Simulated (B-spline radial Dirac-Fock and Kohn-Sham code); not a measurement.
Neutral Lv. Computed with a radial B-spline solver: Dirac partial waves in the static Dirac–Fock field with Furness–McCarthy exchange, no polarisation or absorption.

A figure with this caption is to be made: «Differential cross section for elastic electron scattering and the Sherman function against angle at 69.5 eV, computed at the marked angles.» What will it show?

At 69.5 eV the cross section is 95.1 bohr²/sr at 0°, 1.8 at 90° and 1.2 at 180°, with minima near 75°, 120° and 150°; among the marked angles the Sherman function is largest in size at 90° (−0.48), though it can peak far more sharply between them at a deep minimum; the integral is 51.5 bohr². The model is rough under about 200 eV.

The result:

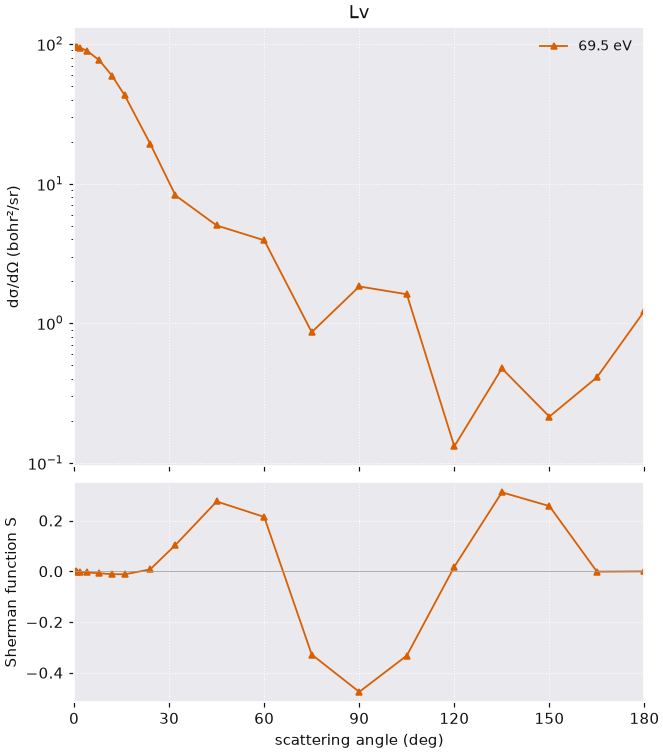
